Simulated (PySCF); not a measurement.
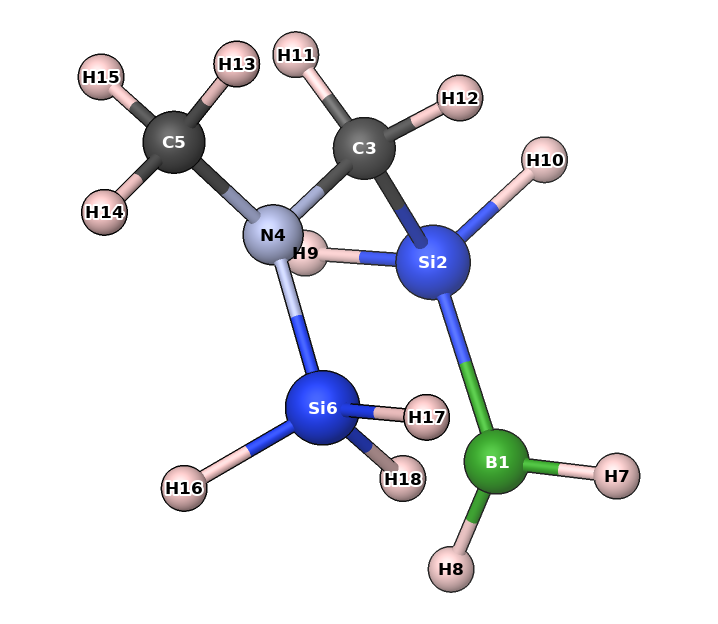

The computed structure is the end point of a GFN2-xTB optimisation. No frequency run is at hand to confirm it as a minimum. Method: B3LYP/pcJ-1 indirect spin-spin coupling, non-relativistic, gas phase (PySCF 2.14.0). Isotopes: 11B, 13C, 1H, 15N, 29Si.

Give the spin–spin coupling constants of these pairs, with the number of bonds between them: Si2/H10, N4/Si6, Si6/H16, Si2/H11, Si2/H7, Si6/H11.

| pair | bonds apart | J (Hz) |
| --- | --- | --- |
| Si2, H10 | 1 | −187.9 |
| N4, Si6 | 1 | 22.7 |
| Si6, H16 | 1 | −253.7 |
| Si2, H11 | 2 | 6.1 |
| Si2, H7 | 2 | −3.4 |
| Si6, H11 | 3 | −13.5 |

The geometry is semi-empirical. Around B, Si such bond lengths and angles can be off by a tenth of an ångström or more and by several degrees, and values that hang on the shape move with them.

The B3LYP/pcJ-1 indirect spin-spin coupling run behind this (18 atoms in its input) took 5.4 min on one thread of Intel Xeon at 2.5 GHz, with a peak memory of 1.2 GiB. The host was shared with other jobs, which can slow a run.
